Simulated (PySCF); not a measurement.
**4-chlorobenzyl alcohol (C7H7ClO): runs on many settings**

Which settings matter for 4-chlorobenzyl alcohol (C7H7ClO) (`OCc1ccc(Cl)cc1`)?

Programs: PySCF 2.14.0, with density-fitted response routines of our own. Each step states its level of theory. These are calculated values for one molecule in the gas phase, unless marked as measured. Atoms count from 0, in the outputs and in this text.

**1. Starting geometry**

16 atoms, charge 0, multiplicity 1; geometry from: GFN2-xTB.

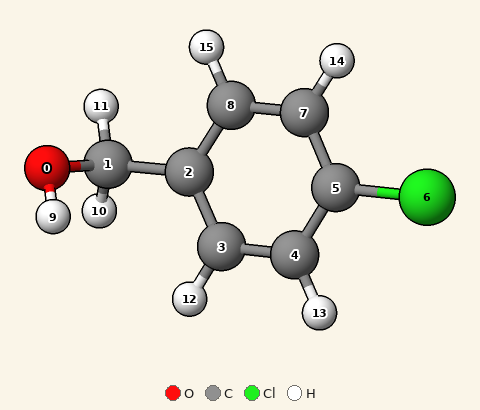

As it starts; oxygen red, carbon grey, chlorine green, hydrogen white, atoms numbered.

**2. Nuclear shieldings: OPBE/3-21G**

The job: settings as JSON, then the geometry in Å.

```
{"job": {"kind": "nmr", "xc": "OPBE", "basis": "3-21G", "pop": false, "grid": 3}, "charge": 0, "multiplicity": 1}
O      2.743142     0.517923    -0.626268
C      2.062489    -0.180801     0.396065
C      0.564706    -0.092160     0.237023
C     -0.105580    -0.994680    -0.580538
C     -1.470360    -0.894286    -0.780604
C     -2.172838     0.124020    -0.156994
Cl    -3.879795     0.255176    -0.397520
C     -1.522894     1.037328     0.657423
C     -0.157474     0.925477     0.846935
H      2.445233     0.183406    -1.479613
H      2.376148    -1.235529     0.408372
H      2.379692     0.290453     1.328774
H      0.442110    -1.792387    -1.062957
H     -1.986121    -1.599274    -1.413203
H     -2.080952     1.826277     1.136205
H      0.354894     1.638002     1.475488
```

With the program's defaults for keys left out, this is: GIAO OPBE/3-21G NMR shielding, non-relativistic, gas phase.

The run is started by

```sh
$ OMP_NUM_THREADS=1 python probes_run.py task.json out
```

This one command runs all jobs of the session in turn.

Standard output:

```text
coarse grid: 14656 points
cycle   1  E = -801.9133894081  dE =  9.071e-01  |g| = 6.419e-01  |ddm| = 4.798e+00
cycle   2  E = -801.6472223421  dE =  2.662e-01  |g| = 1.261e+00  |ddm| = 2.220e+00
cycle   3  E = -801.9905663303  dE = -3.433e-01  |g| = 1.802e-01  |ddm| = 1.704e+00
cycle   4  E = -801.9991427757  dE = -8.576e-03  |g| = 6.781e-02  |ddm| = 3.678e-01
cycle   5  E = -801.9996979885  dE = -5.552e-04  |g| = 5.297e-02  |ddm| = 1.614e-01
cycle   6  E = -802.0004472324  dE = -7.492e-04  |g| = 1.036e-02  |ddm| = 7.733e-02
cycle   7  E = -802.0004806134  dE = -3.338e-05  |g| = 2.886e-03  |ddm| = 1.901e-02
cycle   8  E = -802.0004830922  dE = -2.479e-06  |g| = 5.007e-04  |ddm| = 5.068e-03
final grid: 200448 points
cycle   9  E = -802.0494234121  dE = -1.809e-04  |g| = 2.034e-02  |ddm| = 5.988e-02
cycle  10  E = -802.0492942098  dE =  1.292e-04  |g| = 3.235e-02  |ddm| = 6.333e-02
cycle  11  E = -802.0495153667  dE = -2.212e-04  |g| = 4.062e-03  |ddm| = 4.017e-02
cycle  12  E = -802.0495190562  dE = -3.689e-06  |g| = 4.228e-04  |ddm| = 4.851e-03
cycle  13  E = -802.0495190740  dE = -1.788e-08  |g| = 3.152e-04  |ddm| = 9.483e-04
cycle  14  E = -802.0495191049  dE = -3.087e-08  |g| = 6.731e-05  |ddm| = 5.041e-04
cycle  15  E = -802.0495191061  dE = -1.182e-09  |g| = 1.449e-05  |ddm| = 9.737e-05
cycle  16  E = -802.0495191061  dE = -5.252e-11  |g| = 6.612e-06  |ddm| = 2.474e-05
converged SCF energy = -802.0495191061

GIAO shielding tensors (ppm)
atom      isotropic    diamagn.    paramagn.     s11        s22        s33       span
  0 O      277.636     386.729    -109.093    214.769    277.846    340.294    125.525
  1 C      144.529     240.062     -95.532    125.860    142.513    165.215     39.355
  2 C       92.105     250.414    -158.308     25.221     56.013    195.082    169.861
  3 C       99.781     251.140    -151.358     23.973     90.242    185.129    161.156
  4 C       99.073     252.366    -153.293     27.435     89.678    180.106    152.671
  5 C       89.917     263.484    -173.566     23.331     98.116    148.305    124.974
  6 Cl     775.759    1140.992    -365.233    622.884    705.497    998.896    376.012
  7 C       98.674     252.624    -153.950     27.252     88.726    180.043    152.791
  8 C       96.924     250.613    -153.689     21.589     85.834    183.349    161.760
  9 H       33.790      29.476       4.314     25.750     33.594     42.026     16.275
 10 H       27.993      29.185      -1.192     23.617     27.598     32.766      9.149
 11 H       28.148      28.994      -0.846     24.081     27.842     32.520      8.439
 12 H       26.274      31.439      -5.166     22.862     27.264     28.695      5.834
 13 H       26.218      31.200      -4.982     22.262     27.131     29.260      6.998
 14 H       26.172      31.223      -5.051     22.276     27.067     29.173      6.897
 15 H       25.932      31.112      -5.180     22.364     26.861     28.571      6.207
```

It took 21 s on 1 thread of Arm Neoverse V2, shared host; peak memory 0.46 GiB.

Shifts follow as δ = σ(reference) − σ, with reference shieldings (ppm) from runs at the same level and on the same kind of geometry: 1H TMS 33.24, 13C TMS 209.3, 17O H2O 326.7. The references are single molecules in the gas phase, so shifts against H2O, NH3, PH3, H3PO4 or CFCl3 are not on the usual liquid scales and can be off by tens of ppm. Atoms listed in one row are averaged.

```csv
atoms,environment,σ (ppm),δ (ppm)
C5,aromatic carbon bearing chlorine,89.9,119.4
C2,substituted aromatic carbon,92.1,117.2
"C3, C8",aromatic CH,98.4,110.9
"C4, C7",aromatic CH,98.9,110.4
C1,"sp3 CH2 bonded to O, on an aromatic ring",144.5,64.8
"H12, H15",hydrogen on an aromatic CH,26.10,7.14
"H13, H14",hydrogen on an aromatic CH,26.19,7.04
"H10, H11","hydrogen on an sp3 CH2 bonded to O, on an aromatic ring",28.07,5.17
H9,hydrogen on an alcohol oxygen,33.79,-0.55
O0,alcohol oxygen,277.6,49.1
Cl6,chlorine bonded to C,776,–
```

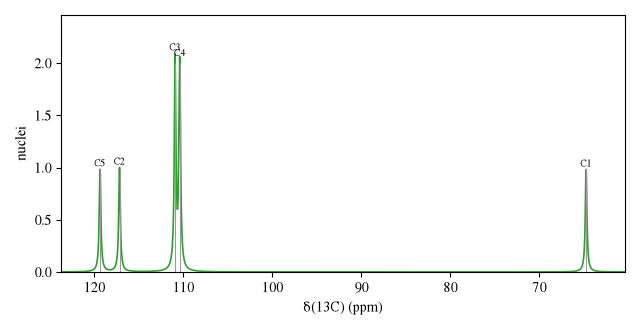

13C lines at the computed shifts, without couplings. Lines are broadened to a width of 0.22 ppm (Lorentzian).

Ring of atoms C2, C3, C4, C5, C7, C8: NICS(0) -8.9, NICS(1) -10.9, NICS(1)zz -23.5 ppm (means of both faces).

Orbitals, density, ELF and potential are computed afterwards from the orbital file.

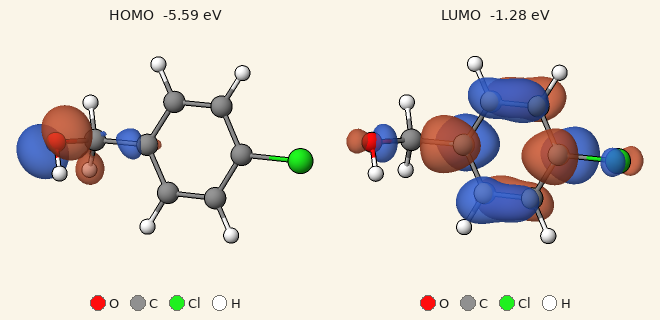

Frontier orbitals at OPBE/3-21G; each surface holds 70 % of the orbital's density, blue and red mark the sign.

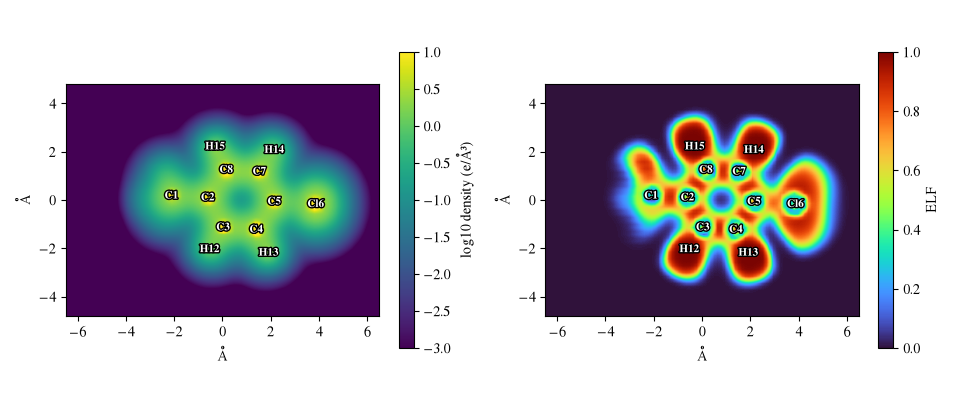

Density (left) and ELF (right) in a plane through or near 12 of the atoms.

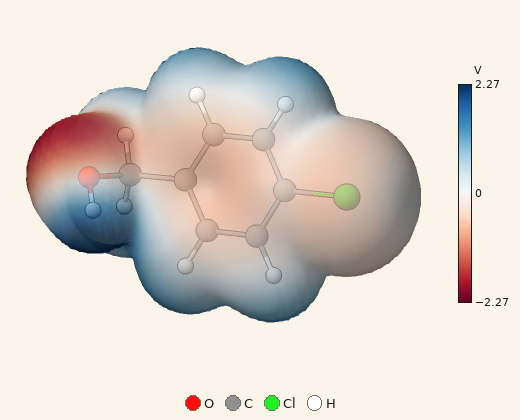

The potential that a unit positive charge feels on the 0.002 e/bohr³ surface, from -1.80 V near O0 to 2.27 V near H9.

**3. NMR shieldings: PBE0/pcSseg-0**

Same as in step 2 but for these lines:

```diff
@@ -1,2 +1,2 @@
-{"job": {"kind": "nmr", "xc": "OPBE", "basis": "3-21G", "pop": false, "grid": 3}, "charge": 0, "multiplicity": 1}
+{"job": {"kind": "nmr", "xc": "PBE0", "basis": "pcSseg-0", "pop": false, "scf": {"aux": "def2-universal-jkfit"}}, "charge": 0, "multiplicity": 1}
 O      2.743142     0.517923    -0.626268
```

Method: GIAO PBE0/pcSseg-0 NMR shielding, non-relativistic, gas phase.

Standard output:

```text
final grid: 139016 points
cycle   1  E = -804.4326065618  dE =  1.509e+00  |g| = 5.924e-01  |ddm| = 4.666e+00
cycle   2  E = -804.3739951601  dE =  5.861e-02  |g| = 8.247e-01  |ddm| = 1.889e+00
cycle   3  E = -804.5053085943  dE = -1.313e-01  |g| = 5.660e-02  |ddm| = 1.005e+00
cycle   4  E = -804.5058325623  dE = -5.240e-04  |g| = 3.792e-02  |ddm| = 1.306e-01
cycle   5  E = -804.5061973537  dE = -3.648e-04  |g| = 1.264e-02  |ddm| = 6.953e-02
cycle   6  E = -804.5062388324  dE = -4.148e-05  |g| = 1.528e-03  |ddm| = 1.928e-02
cycle   7  E = -804.5062394449  dE = -6.125e-07  |g| = 6.891e-04  |ddm| = 4.285e-03
cycle   8  E = -804.5062395728  dE = -1.278e-07  |g| = 1.226e-04  |ddm| = 1.181e-03
cycle   9  E = -804.5062395758  dE = -3.053e-09  |g| = 6.846e-05  |ddm| = 2.492e-04
cycle  10  E = -804.5062395772  dE = -1.374e-09  |g| = 1.039e-05  |ddm| = 1.124e-04
cycle  11  E = -804.5062395772  dE = -3.388e-11  |g| = 4.909e-06  |ddm| = 2.272e-05
converged SCF energy = -804.5062395772

GIAO shielding tensors (ppm)
atom      isotropic    diamagn.    paramagn.     s11        s22        s33       span
  0 O      278.318     390.572    -112.253    214.432    275.041    345.482    131.050
  1 C      120.674     236.077    -115.403    100.725    117.488    143.810     43.084
  2 C       48.639     270.323    -221.684    -48.183      5.103    188.997    237.180
  3 C       56.683     259.304    -202.621    -47.186     43.230    174.005    221.191
  4 C       56.158     258.897    -202.739    -41.856     41.879    168.451    210.307
  5 C       44.189     278.219    -234.031    -55.130     51.149    136.547    191.677
  6 Cl     751.633    1141.693    -390.060    592.900    671.087    990.911    398.011
  7 C       55.648     259.070    -203.422    -42.163     40.676    168.431    210.594
  8 C       53.122     258.713    -205.591    -49.850     36.640    172.576    222.426
  9 H       33.842      30.415       3.427     25.571     33.137     42.818     17.247
 10 H       28.091      28.700      -0.609     24.066     27.792     32.416      8.350
 11 H       28.109      28.414      -0.305     24.029     28.120     32.178      8.149
 12 H       26.069      31.988      -5.919     22.921     26.076     29.211      6.291
 13 H       25.970      30.041      -4.071     21.940     26.203     29.767      7.827
 14 H       25.917      29.908      -3.991     21.936     26.152     29.664      7.728
 15 H       25.682      31.367      -5.684     22.283     25.770     28.994      6.711
```

Wall time 11 s (1 thread of Arm Neoverse V2, shared host); peak memory 0.6 GiB.

This run: δ C5 151.6, C2 147.2, C3 140.9, C4 139.9, H12 7.42, H13 7.35 ppm (means over like atoms).

**4. NMR shieldings: PBE0/pcSseg-0**

Same as in step 3 but for these lines:

```diff
@@ -1,2 +1,2 @@
-{"job": {"kind": "nmr", "xc": "PBE0", "basis": "pcSseg-0", "pop": false, "scf": {"aux": "def2-universal-jkfit"}}, "charge": 0, "multiplicity": 1}
+{"job": {"kind": "nmr", "xc": "PBE0", "basis": "pcSseg-0", "pop": true, "grid": 3}, "charge": 0, "multiplicity": 1}
 O      2.743142     0.517923    -0.626268
```

With the program's defaults for keys left out, this is: GIAO PBE0/pcSseg-0 NMR shielding, non-relativistic, gas phase.

Standard output:

```text
coarse grid: 14656 points
cycle   1  E = -804.4391794324  dE =  1.511e+00  |g| = 5.902e-01  |ddm| = 4.668e+00
cycle   2  E = -804.3817732052  dE =  5.741e-02  |g| = 8.200e-01  |ddm| = 1.877e+00
cycle   3  E = -804.5114953611  dE = -1.297e-01  |g| = 5.753e-02  |ddm| = 9.961e-01
cycle   4  E = -804.5120441023  dE = -5.487e-04  |g| = 3.813e-02  |ddm| = 1.318e-01
cycle   5  E = -804.5124115775  dE = -3.675e-04  |g| = 1.275e-02  |ddm| = 6.980e-02
cycle   6  E = -804.5124536343  dE = -4.206e-05  |g| = 1.552e-03  |ddm| = 1.936e-02
cycle   7  E = -804.5124542710  dE = -6.367e-07  |g| = 6.922e-04  |ddm| = 4.368e-03
final grid: 200448 points
cycle   8  E = -804.5062366757  dE = -3.196e-05  |g| = 5.372e-03  |ddm| = 2.932e-02
cycle   9  E = -804.5062356080  dE =  1.068e-06  |g| = 5.874e-03  |ddm| = 1.552e-02
cycle  10  E = -804.5062442128  dE = -8.605e-06  |g| = 8.091e-04  |ddm| = 9.028e-03
cycle  11  E = -804.5062443367  dE = -1.239e-07  |g| = 1.345e-04  |ddm| = 9.623e-04
cycle  12  E = -804.5062443397  dE = -3.029e-09  |g| = 7.835e-05  |ddm| = 3.070e-04
cycle  13  E = -804.5062443412  dE = -1.481e-09  |g| = 2.366e-05  |ddm| = 1.316e-04
cycle  14  E = -804.5062443413  dE = -1.635e-10  |g| = 2.761e-06  |ddm| = 3.765e-05
converged SCF energy = -804.5062443413

GIAO shielding tensors (ppm)
atom      isotropic    diamagn.    paramagn.     s11        s22        s33       span
  0 O      278.318     390.571    -112.253    214.432    275.040    345.483    131.050
  1 C      120.673     236.077    -115.404    100.725    117.487    143.807     43.082
  2 C       48.637     270.323    -221.685    -48.185      5.101    188.996    237.182
  3 C       56.682     259.304    -202.622    -47.188     43.228    174.005    221.193
  4 C       56.157     258.897    -202.740    -41.858     41.877    168.452    210.310
  5 C       44.188     278.219    -234.032    -55.131     51.147    136.548    191.679
  6 Cl     751.628    1141.693    -390.065    592.894    671.080    990.909    398.016
  7 C       55.647     259.070    -203.423    -42.165     40.674    168.431    210.596
  8 C       53.121     258.713    -205.592    -49.851     36.639    172.577    222.428
  9 H       33.842      30.415       3.427     25.571     33.137     42.818     17.247
 10 H       28.091      28.700      -0.609     24.066     27.792     32.416      8.350
 11 H       28.109      28.414      -0.305     24.029     28.120     32.178      8.149
 12 H       26.069      31.988      -5.919     22.921     26.075     29.211      6.291
 13 H       25.970      30.041      -4.071     21.940     26.203     29.767      7.827
 14 H       25.917      29.908      -3.991     21.936     26.152     29.664      7.728
 15 H       25.682      31.367      -5.684     22.283     25.770     28.994      6.711
```

Run time: 14 s. Hardware: 1 thread of Arm Neoverse V2, shared host; peak memory 0.59 GiB.

This run: δ C5 151.6, C2 147.2, C3 140.9, C4 139.9, H12 7.42, H13 7.35 ppm (means over like atoms).

**5. Nuclear shieldings: PBE0/IGLO-II**

Same as in step 4 but for these lines:

```diff
@@ -1,2 +1,2 @@
-{"job": {"kind": "nmr", "xc": "PBE0", "basis": "pcSseg-0", "pop": true, "grid": 3}, "charge": 0, "multiplicity": 1}
+{"job": {"kind": "nmr", "xc": "PBE0", "basis": "IGLO-II", "pop": true}, "charge": 0, "multiplicity": 1}
 O      2.743142     0.517923    -0.626268
```

Level: GIAO PBE0/IGLO-II NMR shielding, non-relativistic, gas phase.

Standard output:

```text
coarse grid: 14656 points
cycle   1  E = -805.7815312058  dE =  1.554e+00  |g| = 6.890e-01  |ddm| = 3.601e+00
cycle   2  E = -805.6990748101  dE =  8.246e-02  |g| = 9.637e-01  |ddm| = 1.700e+00
cycle   3  E = -805.8680030098  dE = -1.689e-01  |g| = 9.979e-02  |ddm| = 1.178e+00
cycle   4  E = -805.8696107154  dE = -1.608e-03  |g| = 5.031e-02  |ddm| = 1.368e-01
cycle   5  E = -805.8701825065  dE = -5.718e-04  |g| = 1.865e-02  |ddm| = 5.200e-02
cycle   6  E = -805.8702640862  dE = -8.158e-05  |g| = 4.765e-03  |ddm| = 1.781e-02
cycle   7  E = -805.8702690311  dE = -4.945e-06  |g| = 1.648e-03  |ddm| = 5.531e-03
final grid: 139016 points
cycle   8  E = -805.8759700015  dE = -9.097e-05  |g| = 1.014e-02  |ddm| = 3.368e-02
cycle   9  E = -805.8759544913  dE =  1.551e-05  |g| = 1.319e-02  |ddm| = 1.811e-02
cycle  10  E = -805.8759906443  dE = -3.615e-05  |g| = 1.778e-03  |ddm| = 1.186e-02
cycle  11  E = -805.8759911870  dE = -5.427e-07  |g| = 5.220e-04  |ddm| = 1.950e-03
cycle  12  E = -805.8759912436  dE = -5.667e-08  |g| = 2.146e-04  |ddm| = 5.381e-04
cycle  13  E = -805.8759912543  dE = -1.070e-08  |g| = 5.464e-05  |ddm| = 1.965e-04
cycle  14  E = -805.8759912550  dE = -6.726e-10  |g| = 1.238e-05  |ddm| = 6.231e-05
converged SCF energy = -805.8759912550

GIAO shielding tensors (ppm)
atom      isotropic    diamagn.    paramagn.     s11        s22        s33       span
  0 O      266.387     387.319    -120.931    213.959    266.748    318.455    104.496
  1 C      117.687     239.574    -121.887    100.522    112.693    139.846     39.324
  2 C       42.492     255.261    -212.769    -49.399     -1.803    178.677    228.076
  3 C       55.698     255.452    -199.754    -46.026     47.327    165.793    211.818
  4 C       54.514     252.505    -197.991    -43.048     47.119    159.471    202.519
  5 C       43.834     252.452    -208.618    -53.277     56.063    128.716    181.993
  6 Cl     711.299    1147.779    -436.480    531.572    591.966   1010.359    478.787
  7 C       54.211     252.647    -198.436    -42.972     46.168    159.436    202.408
  8 C       52.848     254.923    -202.075    -48.001     42.376    164.169    212.170
  9 H       32.097      31.533       0.564     23.471     31.697     41.124     17.654
 10 H       27.270      30.108      -2.837     23.648     27.117     31.045      7.396
 11 H       27.575      29.883      -2.308     23.975     27.655     31.095      7.120
 12 H       24.702      32.813      -8.111     21.249     24.127     28.730      7.480
 13 H       24.532      30.182      -5.650     20.343     24.023     29.230      8.886
 14 H       24.518      29.974      -5.456     20.376     24.018     29.160      8.784
 15 H       24.493      32.328      -7.834     20.896     24.070     28.513      7.617
```

It took 40 s on 1 thread of Arm Neoverse V2, shared host; peak memory 1 GiB.

In short: δ C2 146.5, C5 145.2, C3 134.7, C4 134.7, H13 7.58, H12 7.50 ppm (means over like atoms).

(Continued in part 2 of 2.)
